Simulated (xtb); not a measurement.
Frequency calculation, with input and output: C₂H₇FOSi (part 1 of 2)

- system: C₂H₇FOSi, SMILES C[SiH](F)CO
- method: GFN1-xTB (xtb 6.7.1 later snapshot)

The geometry was optimised with GFN1-xTB.

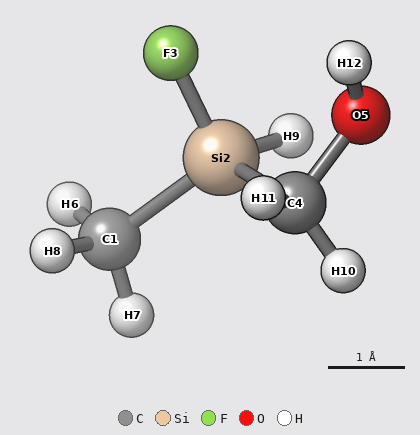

Figure 1. The structure as given in the input (ball-and-stick view, seen at a tilt; atoms are numbered from 1 in the order of the input). Bond lengths as drawn: C–H 1.09 to 1.10 Å, C–O 1.47 Å, C–Si 1.90 to 1.92 Å, F–Si 1.59 Å, H–O 0.96 Å and H–Si 1.44 Å.

### Input file (geom.xyz)
```
12

C     -1.72300     0.61606    -0.65082
Si     0.15852     0.29437    -0.44434
F      0.75247     1.68244     0.06188
C      0.70941    -0.97991     0.85438
O      2.06340    -0.72732     0.34939
H     -1.92876     1.41035    -1.37745
H     -2.28911    -0.25720    -0.99002
H     -2.19582     0.93860     0.28459
H      0.78163    -0.01004    -1.70698
H      0.51588    -2.05264     0.74184
H      0.66548    -0.76486     1.92879
H      2.56711    -0.20505     0.98264
```

### File input.inp
```
$hess
   modify mass: 6,2.0141
   modify mass: 7,2.0141
   modify mass: 8,2.0141
   modify mass: 9,2.0141
   modify mass: 10,2.0141
   modify mass: 11,2.0141
   modify mass: 12,2.0141
$end
```

Launch command:
```bash
xtb geom.xyz --hess --gfn 1 --input input.inp -P 1 | tee xtb.out
```

### The program's output
```
* xtb version 6.7.1
   ID    Z sym.   atoms
    1    6 C      1, 4
    2   14 Si     2
    3    9 F      3
    4    8 O      5
    5    1 H      6-12
mass of atom  6  changed to 2.0141000000000000
mass of atom  7  changed to 2.0141000000000000
mass of atom  8  changed to 2.0141000000000000
mass of atom  9  changed to 2.0141000000000000
mass of atom  10  changed to 2.0141000000000000
mass of atom  11  changed to 2.0141000000000000
mass of atom  12  changed to 2.0141000000000000

           -------------------------------------------------
          |                Calculation Setup                |
           -------------------------------------------------

          program call               : xtb geom.xyz --hess --gfn 1 --input input.inp -P 1
          coordinate file            : geom.xyz
          omp threads                :                     1

molecular fragmentation (1/2 indicates fragments):
111111112112
# atoms in fragment 1/2:    10     2
 fragment masses (1/2) :       97.18        4.03
CMA distance (Bohr)    :   2.755
constraining FC (au)   :  0.0500

           -------------------------------------------------
          |                 G F N 1 - x T B                 |
           -------------------------------------------------

      * Hamiltonian:
        H0-scaling (s, p, d)           1.850000    2.250000    2.000000
        zeta-weighting                 0.000000
      * Dispersion:
        s8                             2.400000
        a1                             0.630000
        a2                             5.000000
        s9                             0.000000
      * Repulsion:
        kExp                           1.500000
        rExp                           1.000000
      * Coulomb:
        alpha                          2.000000
        third order                    atomic
        anisotropic                    false
      * Halogen bond correction:
        rad-scale                      1.300000
        damping                        0.440000

          ...................................................
          :                      SETUP                      :
          :.................................................:
          :  # basis functions                  40          :
          :  # atomic orbitals                  39          :
          :  # shells                           25          :
          :  # electrons                        32          :
          :  # halogen bonds                     0          :
          :  max. iterations                   250          :
          :  Hamiltonian                  GFN1-xTB          :
          :  restarted?                      false          :
          :  GBSA solvation                  false          :
          :  PC potential                    false          :
          :  electronic temp.          300.0000000     K    :
          :  accuracy                    1.0000000          :
          :  -> integral cutoff          0.2500000E+02      :
          :  -> integral neglect         0.1000000E-07      :
          :  -> SCF convergence          0.1000000E-05 Eh   :
          :  -> wf. convergence          0.2000000E-04 e    :
          :  Broyden damping             0.4000000          :
          :  net charge                          0          :
          :  unpaired electrons                  0          :
          ...................................................

 iter      E             dE          RMSdq      gap      omega  full diag
   1    -19.9025440 -0.199025E+02  0.732E+00    6.78       0.0  T
   2    -19.9178872 -0.153432E-01  0.438E+00    7.00       1.0  T
   3    -19.9178061  0.811357E-04  0.386E-01    6.94       1.0  T
   4    -19.9186378 -0.831704E-03  0.146E-01    7.05       1.0  T
   5    -19.9189038 -0.266075E-03  0.500E-02    7.00       1.0  T
   6    -19.9189093 -0.545208E-05  0.919E-03    7.00       3.1  T
   7    -19.9189097 -0.414977E-06  0.259E-03    7.00      11.1  T
   8    -19.9189098 -0.109972E-06  0.553E-04    7.00      52.2  T
   9    -19.9189098 -0.408139E-08  0.159E-04    7.00     181.2  T
  10    -19.9189098 -0.371575E-09  0.871E-06    7.00    3313.0  T

   *** convergence criteria satisfied after 10 iterations ***

         #    Occupation            Energy/Eh            Energy/eV
      -------------------------------------------------------------
         1        2.0000           -0.8260216             -22.4772
       ...           ...                  ...                  ...
        10        2.0000           -0.5252110             -14.2917
        11        2.0000           -0.5067967             -13.7906
        12        2.0000           -0.5003765             -13.6159
        13        2.0000           -0.4943554             -13.4521
        14        2.0000           -0.4858560             -13.2208
        15        2.0000           -0.4383709             -11.9287
        16        2.0000           -0.4138473             -11.2614 (HOMO)
        17                         -0.1565216              -4.2592 (LUMO)
        18                         -0.1341609              -3.6507
        19                         -0.1311029              -3.5675
        20                         -0.1106633              -3.0113
        21                         -0.0950475              -2.5864
       ...                                ...                  ...
        39                          1.4144572              38.4893
      -------------------------------------------------------------
                  HL-Gap            0.2573257 Eh            7.0022 eV
             Fermi-level           -0.2851844 Eh           -7.7603 eV

 SCC (total)                   0 d,  0 h,  0 min,  0.014 sec
 SCC setup                      ...        0 min,  0.000 sec (  1.046%)
 Dispersion                     ...        0 min,  0.000 sec (  0.398%)
 classical contributions        ...        0 min,  0.000 sec (  0.103%)
 integral evaluation            ...        0 min,  0.003 sec ( 21.053%)
 iterations                     ...        0 min,  0.004 sec ( 32.614%)
 molecular gradient             ...        0 min,  0.006 sec ( 43.429%)
 printout                       ...        0 min,  0.000 sec (  1.236%)

         :::::::::::::::::::::::::::::::::::::::::::::::::::::
         ::                     SUMMARY                     ::
         :::::::::::::::::::::::::::::::::::::::::::::::::::::
         :: total energy             -19.775672549163 Eh    ::
         :: gradient norm              0.000048433392 Eh/a0 ::
         :: HOMO-LUMO gap              7.002189562561 eV    ::
         ::.................................................::
         :: SCC energy               -19.918909819522 Eh    ::
         :: -> electrostatic           0.050431175842 Eh    ::
         :: repulsion energy           0.146770284817 Eh    ::
         :: dispersion energy         -0.003533014459 Eh    ::
         :: halogen bond corr.         0.000000000000 Eh    ::
         :: add. restraining           0.000000000000 Eh    ::
         :: total charge               0.000000000000 e     ::
         :::::::::::::::::::::::::::::::::::::::::::::::::::::

           -------------------------------------------------
          |                Numerical Hessian                |
           -------------------------------------------------
step length          :   0.00500
SCC accuracy         :   0.30000
Hessian scale factor :   1.00000
frozen atoms in %    :   0.00000    0
RMS gradient         :   0.00005
estimated CPU  time      0.01 min

writing file <hessian>, containing the non-mass-weighted Hessian matrix in atomic units (Eₕ/Bohr²).

 projected vibrational frequencies (cm⁻¹)
eigval :       -0.00    -0.00    -0.00     0.00     0.00     0.00
eigval :       76.68    91.73   140.87   152.26   195.83   213.55
eigval :      255.30   455.89   487.13   514.00   570.25   587.94
eigval :      606.93   675.20   719.59   808.18   935.29   972.60
eigval :     1031.19  1039.82  1051.78  1054.86  1081.55  1626.88
eigval :     2132.31  2161.21  2207.04  2216.51  2219.40  2666.20
           -------------------------------------------------
          |                Property Printout                |
           -------------------------------------------------

    * Orbital Energies and Occupations

         #    Occupation            Energy/Eh            Energy/eV
      -------------------------------------------------------------
         1        2.0000           -0.8260217             -22.4772
       ...           ...                  ...                  ...
         4        2.0000           -0.6165614             -16.7775
         5        2.0000           -0.6021273             -16.3847
         6        2.0000           -0.5860223             -15.9465
         7        2.0000           -0.5574462             -15.1689
         8        2.0000           -0.5406521             -14.7119
         9        2.0000           -0.5370770             -14.6146
        10        2.0000           -0.5252111             -14.2917
        11        2.0000           -0.5067967             -13.7906
        12        2.0000           -0.5003765             -13.6159
        13        2.0000           -0.4943554             -13.4521
        14        2.0000           -0.4858560             -13.2208
        15        2.0000           -0.4383710             -11.9287
        16        2.0000           -0.4138473             -11.2614 (HOMO)
        17                         -0.1565216              -4.2592 (LUMO)
        18                         -0.1341609              -3.6507
        19                         -0.1311029              -3.5675
        20                         -0.1106634              -3.0113
        21                         -0.0950475              -2.5864
        22                         -0.0623239              -1.6959
        23                         -0.0499836              -1.3601
        24                         -0.0457235              -1.2442
        25                         -0.0239114              -0.6507
        26                          0.0144564               0.3934
        27                          0.0294587               0.8016
       ...                                ...                  ...
        39                          1.4144571              38.4893
      -------------------------------------------------------------
                  HL-Gap            0.2573257 Eh            7.0022 eV
             Fermi-level           -0.2851845 Eh           -7.7603 eV

  Mulliken/CM5 charges         n(s)   n(p)   n(d)
     1     -0.19609 -0.30576   1.008  3.188  0.000
     2      0.39282  0.18713   1.174  1.556  0.877
     3     -0.24882 -0.22968   1.765  5.484  0.000
     4      0.09079  0.04418   1.007  2.903  0.000
     5     -0.51714 -0.72692   1.695  4.822  0.000
     6      0.04762  0.10086   0.952  0.000  0.000
     7      0.03472  0.08760   0.965  0.000  0.000
     8      0.04349  0.09672   0.957  0.000  0.000
     9     -0.04031  0.05500   1.040  0.000  0.000
    10      0.02359  0.08581   0.976  0.000  0.000
    11      0.01693  0.07853   0.983  0.000  0.000
    12      0.35241  0.52653   0.648  0.000  0.000

Wiberg/Mayer (AO) data.
largest (>0.10) Wiberg bond orders for each atom

 ---------------------------------------------------------------------------
     #   Z sym  total        # sym  WBO       # sym  WBO       # sym  WBO
```

Timing: the xtb run behind this (12 atoms in its input) needed 0.85 s on one thread of Arm Neoverse N1. The host was shared with other jobs.
